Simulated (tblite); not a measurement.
## C7H14Si2: geometry relaxation (part 1 of 2)

- system: C7H14Si2
- method: GFN2-xTB geometry optimisation, gas phase (tblite 0.8.0)

It belongs to a series of runs on one base structure; here: CH2 inserted into a C-C bond.

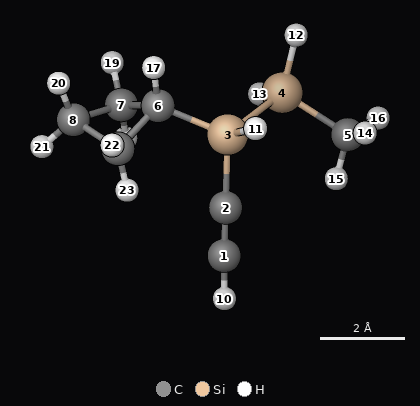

Figure 1. The structure as given in the input (ball-and-stick view, seen at a tilt; atoms are numbered from 1 in the order of the input). Bond lengths as drawn: C–C 1.19 to 1.54 Å, C–H 1.07 to 1.13 Å, C–Si 1.82 to 1.87 Å, H–Si 1.46 to 1.49 Å and Si–Si 2.23 Å.

### Input
```
{"job": {"kind": "relax", "xc": "GFN2-xTB", "basis": "xTB"}, "charge": 0, "multiplicity": 1}
C     -0.787400     2.838900     0.137700
C     -0.689600     1.667400     0.347600
Si    -0.530500    -0.115800     0.709200
Si    -2.001700    -1.142000    -0.622700
C     -3.632800    -0.266000    -0.341400
C      1.192300    -0.675700     0.517500
C      1.856300    -0.549700    -0.823300
C      3.127900    -0.156200    -0.040600
C      2.161900     0.402300     1.000500
H     -0.915200     3.882900    -0.053400
H     -0.960900    -0.391200     2.104500
H     -2.167100    -2.570300    -0.300900
H     -1.692900    -0.988100    -2.043100
H     -3.868000    -0.398200     0.742800
H     -3.468600     0.826000    -0.493200
H     -4.443700    -0.680900    -0.963900
H      1.465600    -1.617100     1.058900
H      1.573500     0.278000    -1.464800
H      2.082200    -1.523000    -1.316900
H      3.642400    -1.036000     0.442400
H      3.756900     0.577000    -0.535000
H      2.486300     0.264300     2.045700
H      1.808400     1.400400     0.721000
```

The first line tells a small driver script what to run in tblite; the rest is the geometry in Å.

Machine: 1 CPU thread, shared host.

Launched with:
```bash
OMP_NUM_THREADS=1 python <driver script> task.json out
```

### The program's output
```
step      E/eV     max force
  0    -692.15296    3.186
  1    -692.41198    2.501
  2    -692.46335    5.207
  3    -692.67549    0.711
  4    -692.74817    0.728
  5    -692.81582    0.719
  6    -692.84216    0.383
  7    -692.86618    0.258
  8    -692.88205    0.396
  9    -692.89890    0.326
 10    -692.91204    0.249
 11    -692.92463    0.274
 12    -692.93693    0.294
 13    -692.94775    0.273
 14    -692.95511    0.152
 15    -692.95982    0.148
 16    -692.96386    0.159
 17    -692.96827    0.172
 18    -692.97309    0.169
 19    -692.97817    0.160
 20    -692.98311    0.149
 21    -692.98763    0.153
 22    -692.99167    0.148
 23    -692.99521    0.143
 24    -692.99837    0.108
 25    -693.00113    0.122
 26    -693.00331    0.107
 27    -693.00509    0.097
 28    -693.00669    0.091
 29    -693.00819    0.094
 30    -693.00971    0.096
 31    -693.01137    0.126
 32    -693.01324    0.156
 33    -693.01526    0.139
 34    -693.01721    0.111
 35    -693.01899    0.098
 36    -693.02071    0.106
 37    -693.02239    0.108
 38    -693.02386    0.083
 39    -693.02502    0.075
 40    -693.02605    0.072
 41    -693.02720    0.105
 42    -693.02841    0.105
 43    -693.02942    0.066
 44    -693.03019    0.057
 45    -693.03094    0.067
 46    -693.03184    0.084
 47    -693.03289    0.089
 48    -693.03389    0.076
 49    -693.03472    0.056
 50    -693.03546    0.075
 51    -693.03626    0.087
 52    -693.03705    0.070
 53    -693.03773    0.065
 54    -693.03824    0.057
 55    -693.03875    0.076
 56    -693.03932    0.070
 57    -693.03995    0.051
 58    -693.04033    0.045
 59    -693.04072    0.044
 60    -693.04111    0.054
 61    -693.04164    0.060
 62    -693.04227    0.060
 63    -693.04294    0.061
 64    -693.04350    0.060
 65    -693.04401    0.055
 66    -693.04454    0.054
 67    -693.04510    0.045
 68    -693.04562    0.049
 69    -693.04603    0.041
 70    -693.04633    0.034
 71    -693.04658    0.032
 72    -693.04685    0.037
 73    -693.04716    0.047
 74    -693.04749    0.041
 75    -693.04773    0.031
 76    -693.04791    0.032
 77    -693.04808    0.032
 78    -693.04826    0.032
 79    -693.04843    0.025
 80    -693.04856    0.024
 81    -693.04865    0.020
 82    -693.04873    0.021
 83    -693.04882    0.022
 84    -693.04888    0.015
 85    -693.04892    0.012
 86    -693.04894    0.012
 87    -693.04898    0.016
 88    -693.04903    0.019
 89    -693.04912    0.020
 90    -693.04920    0.022
 91    -693.04926    0.019
 92    -693.04931    0.017
 93    -693.04938    0.018
 94    -693.04948    0.025
 95    -693.04960    0.029
 96    -693.04971    0.026
 97    -693.04978    0.015
 98    -693.04984    0.016
 99    -693.04990    0.016
100    -693.04996    0.016
101    -693.05000    0.017
102    -693.05003    0.015
103    -693.05006    0.013
104    -693.05010    0.031
105    -693.05014    0.036
106    -693.05018    0.014
107    -693.05020    0.007
```

### Trajectory as extended XYZ (Å, eV, eV/Å), 10 of the 108 frames kept, from step=0 to step=107
```
23
Properties=species:S:1:pos:R:3:forces:R:3 step=0 energy=-692.15296
C    -0.7874    2.8389    0.1377   -0.2300   1.6010  -0.2870
C    -0.6896    1.6674    0.3476    0.2040  -0.2800   0.2640
Si   -0.5305   -0.1158    0.7092   -1.4070  -0.3920   0.9450
Si   -2.0017   -1.1420   -0.6227   -0.3310  -0.7870  -0.8570
C    -3.6328   -0.2660   -0.3414   -0.2920   0.3950   0.7380
C     1.1923   -0.6757    0.5175    0.2270   0.0190   1.0370
C     1.8563   -0.5497   -0.8233    2.3140  -2.1400  -0.4640
C     3.1279   -0.1562   -0.0406    0.0350   0.3720   0.3160
C     2.1619    0.4023    1.0005    0.7250  -0.4070   0.9250
H    -0.9152    3.8829   -0.0534    0.1000  -0.5530   0.0620
H    -0.9609   -0.3912    2.1045    0.1820   0.2890   0.0610
H    -2.1671   -2.5703   -0.3009   -0.0080   0.0530  -0.1360
H    -1.6929   -0.9881   -2.0431    0.0330  -0.1690  -0.1970
H    -3.8680   -0.3982    0.7428   -0.2130   0.1570  -0.9130
H    -3.4686    0.8260   -0.4932   -0.5330  -0.8590  -0.0790
H    -4.4437   -0.6809   -0.9639    0.3470   0.5730   0.4660
H     1.4656   -1.6171    1.0589   -0.3770   0.5340  -0.7430
H     1.5735    0.2780   -1.4648   -0.3940  -0.3920  -0.0140
H     2.0822   -1.5230   -1.3169   -0.8600   0.7550  -0.4620
H     3.6424   -1.0360    0.4424   -0.1500   0.9520  -1.0270
H     3.7569    0.5770   -0.5350    0.5670  -0.2880   0.1260
H     2.4863    0.2643    2.0457   -0.2020   0.7450  -0.2890
H     1.8084    1.4004    0.7210    0.2640  -0.1800   0.5290
23
Properties=species:S:1:pos:R:3:forces:R:3 step=12 energy=-692.93693
C    -0.8089    2.8553    0.1518    0.0390  -0.1900   0.0600
C    -0.6946    1.6911    0.4404   -0.0400   0.2720  -0.1030
Si   -0.6043   -0.1338    0.7506   -0.0460  -0.0440  -0.1030
Si   -2.0608   -1.1929   -0.6976    0.0350  -0.0440  -0.0090
C    -3.6847   -0.2824   -0.3465   -0.0380   0.0310   0.0510
C     1.2119   -0.6283    0.5616   -0.0650  -0.0150   0.0050
C     1.9390   -0.5959   -0.7993   -0.0450  -0.2490   0.0580
C     3.1896   -0.1257   -0.0410   -0.0280   0.0600  -0.0880
C     2.2550    0.3879    1.0510   -0.0440  -0.0600   0.1590
H    -0.8901    3.8791   -0.0762    0.0000   0.0340   0.0010
H    -0.9305   -0.2786    2.1813   -0.0120   0.0020   0.0800
H    -2.2105   -2.6282   -0.4102   -0.0490   0.0140  -0.0280
H    -1.7165   -1.0892   -2.1249   -0.0440   0.0010   0.0410
H    -3.9516   -0.3912    0.7014   -0.0520  -0.0470   0.0060
H    -3.5468    0.7815   -0.5196   -0.0710   0.0150  -0.0770
H    -4.5277   -0.6206   -0.9389    0.0150  -0.0170  -0.0510
H     1.3699   -1.6075    1.0343    0.1000   0.1880  -0.0600
H     1.5293    0.1721   -1.4627    0.1440  -0.0720   0.1440
H     2.0077   -1.5365   -1.3478    0.0120   0.0330   0.0260
H     3.7968   -0.9623    0.3094   -0.1100  -0.0120  -0.0410
H     3.8455    0.5883   -0.5217    0.0640   0.2170  -0.1640
H     2.5663    0.3436    2.0882    0.1600  -0.1420   0.1330
H     1.9113    1.4010    0.8454    0.0750   0.0260  -0.0410
23
Properties=species:S:1:pos:R:3:forces:R:3 step=24 energy=-692.99837
C    -0.7978    2.8810    0.1485   -0.0010   0.0380  -0.0220
C    -0.7097    1.7066    0.3942    0.0550  -0.0880   0.0290
Si   -0.6010   -0.1207    0.7400    0.0020   0.0780   0.0700
Si   -2.0906   -1.1946   -0.6863   -0.0080   0.0690   0.0420
C    -3.7354   -0.2998   -0.3723   -0.0640   0.0180   0.0020
C     1.2338   -0.6051    0.6016    0.0260   0.0480   0.0470
C     1.9411   -0.6189   -0.7646    0.0060   0.0200  -0.0030
C     3.2048   -0.0988   -0.0712    0.0090   0.0430  -0.0070
C     2.3223    0.3704    1.0925    0.0710   0.0240   0.0000
H    -0.8735    3.9110   -0.0631    0.0060  -0.0510   0.0120
H    -0.9334   -0.2404    2.1845    0.0020   0.0200  -0.1050
H    -2.2944   -2.6311   -0.4443    0.0300   0.0030   0.0550
H    -1.7750   -1.0894   -2.1173    0.0350   0.0260  -0.0230
H    -4.0453   -0.4053    0.6625   -0.0080  -0.0560   0.0590
H    -3.6427    0.7653   -0.5606    0.0400   0.0320  -0.0550
H    -4.5435   -0.6726   -0.9923   -0.0140  -0.0450  -0.0480
H     1.4026   -1.5649    1.0958   -0.0770  -0.0670  -0.0360
H     1.5361    0.1250   -1.4499   -0.0580  -0.0110   0.0180
H     2.0111   -1.5723   -1.2804    0.0030  -0.0980  -0.0260
H     3.8699   -0.9098    0.2280   -0.0190   0.0460  -0.0300
H     3.7798    0.6574   -0.6023    0.0090   0.0300   0.0230
H     2.7082    0.2202    2.0983    0.0010  -0.0520   0.0360
H     2.0276    1.4137    0.9880   -0.0440  -0.0260  -0.0380
23
Properties=species:S:1:pos:R:3:forces:R:3 step=36 energy=-693.02071
C    -0.7681    2.8968    0.1376    0.0140  -0.0090   0.0120
C    -0.6387    1.7270    0.3868   -0.0240   0.0540   0.0090
Si   -0.5836   -0.0913    0.7481    0.0840  -0.0370  -0.0380
Si   -2.0887   -1.1523   -0.6635   -0.0600   0.0200  -0.0020
C    -3.7759   -0.3155   -0.3980   -0.0210   0.0140  -0.0030
C     1.2428   -0.6263    0.6253    0.0530  -0.0010  -0.0130
C     1.9338   -0.6357   -0.7529   -0.0030  -0.0300  -0.0100
C     3.1988   -0.0657   -0.0979   -0.0310  -0.0120  -0.0010
C     2.3506    0.3314    1.1151    0.0080   0.0080   0.0260
H    -0.8655    3.9242   -0.0662    0.0220   0.0320  -0.0240
H    -0.9556   -0.2003    2.1704    0.0030   0.0200   0.1040
H    -2.2603   -2.5850   -0.3657    0.0340   0.0250  -0.0340
H    -1.7541   -1.0428   -2.0932    0.0010  -0.0360   0.0360
H    -4.1175   -0.4276    0.6280    0.0340  -0.0180  -0.0090
H    -3.7172    0.7505   -0.6012    0.0240  -0.0020  -0.0050
H    -4.5476   -0.7269   -1.0424    0.0240  -0.0300  -0.0150
H     1.3697   -1.6042    1.0998    0.0010   0.0380  -0.0080
H     1.4811    0.0719   -1.4467    0.0020  -0.0370  -0.0180
H     2.0346   -1.6063   -1.2375   -0.0300   0.0350  -0.0400
H     3.9188   -0.8486    0.1418   -0.0060   0.0470  -0.0080
H     3.7122    0.7415   -0.6203   -0.0460  -0.0410  -0.0090
H     2.7826    0.1373    2.0951   -0.0460  -0.0350   0.0270
H     2.0430    1.3747    1.0664   -0.0370  -0.0050   0.0220
23
Properties=species:S:1:pos:R:3:forces:R:3 step=48 energy=-693.03389
C    -0.7224    2.9282    0.1337    0.0160   0.0090  -0.0050
C    -0.6039    1.7634    0.4095   -0.0010   0.0040  -0.0100
Si   -0.5695   -0.0542    0.7812   -0.0210  -0.0470   0.0300
Si   -2.0724   -1.1125   -0.6355   -0.0010  -0.0260   0.0020
C    -3.7911   -0.3323   -0.4248   -0.0310   0.0110  -0.0010
C     1.2352   -0.6504    0.6318   -0.0240  -0.0020  -0.0130
C     1.9113   -0.6588   -0.7537    0.0070   0.0220   0.0200
C     3.1653   -0.0360   -0.1234    0.0000  -0.0070   0.0110
C     2.3490    0.2906    1.1334   -0.0210  -0.0180   0.0080
H    -0.8092    3.9510   -0.0970    0.0210   0.0310  -0.0060
H    -0.9154   -0.1300    2.2193    0.0150   0.0000  -0.0150
H    -2.1960   -2.5473   -0.3336   -0.0080  -0.0210   0.0050
H    -1.7221   -1.0377   -2.0620    0.0190   0.0190  -0.0020
H    -4.1609   -0.4508    0.5895    0.0280  -0.0130   0.0280
H    -3.7761    0.7320   -0.6395    0.0540   0.0250  -0.0010
H    -4.5213   -0.7840   -1.0888   -0.0070  -0.0420  -0.0280
H     1.3444   -1.6332    1.0987   -0.0280   0.0240  -0.0050
H     1.4317    0.0207   -1.4580   -0.0040  -0.0460  -0.0150
H     2.0376   -1.6345   -1.2251   -0.0230   0.0720   0.0090
H     3.9495   -0.7659    0.0704   -0.0100  -0.0350  -0.0170
H     3.6021    0.8086   -0.6535   -0.0260   0.0220   0.0120
H     2.7970    0.0283    2.0902    0.0380   0.0190  -0.0090
H     2.0323    1.3318    1.1661    0.0050  -0.0010   0.0030
```

Cost: the GFN2-xTB geometry optimisation behind this (23 atoms in its input) took 1.2 s (wall time) on one thread of Arm Neoverse V1, with a peak memory of 0.17 GiB. The machine was shared with other jobs, which can slow a run.
